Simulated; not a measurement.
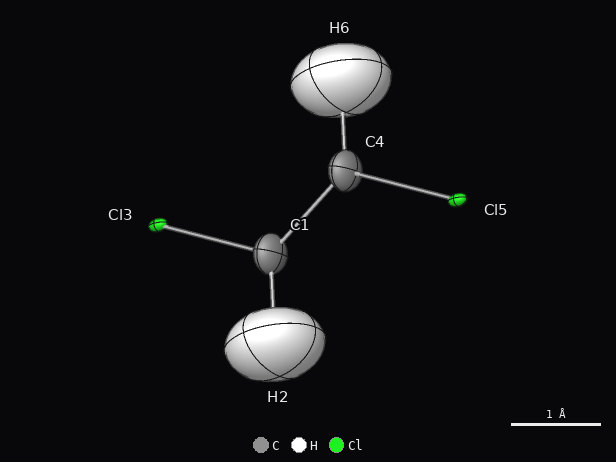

Displacement ellipsoids at the 50 % level, enlarged 3 times, from the internal vibrations of the free molecule (harmonic, no overall translation or rotation; no half-axis is drawn under 0.075 Å). Vibrations computed with RKS PBE0-D4/def2-TZVP. Temperature: 100 K.

> Which atom has the largest mean-square displacement?

H2, H6, with U_eq = 0.0128 Å².

> Does H2 move more along its bond or across it?

Across it: the root-mean-square amplitude is 0.085 Å along the bond and up to 0.126 Å across, since bending and torsion are softer than stretching.

List U_eq and the three principal root-mean-square amplitudes for each kind of atom.

| atom | U_eq (Å²) | rms amplitudes (Å) |
| --- | --- | --- |
| C1, C4 | 0.0022 | 0.035, 0.051, 0.053 |
| H2, H6 | 0.0128 | 0.085, 0.124, 0.126 |
| Cl3, Cl5 | 0.00044 | 0.016, 0.018, 0.027 |

Timing: the PBE0-D4/def2-TZVP vibrational analysis behind this (6 atoms in its input) took 32 s on 4 threads (processor not recorded). The program was a development build.
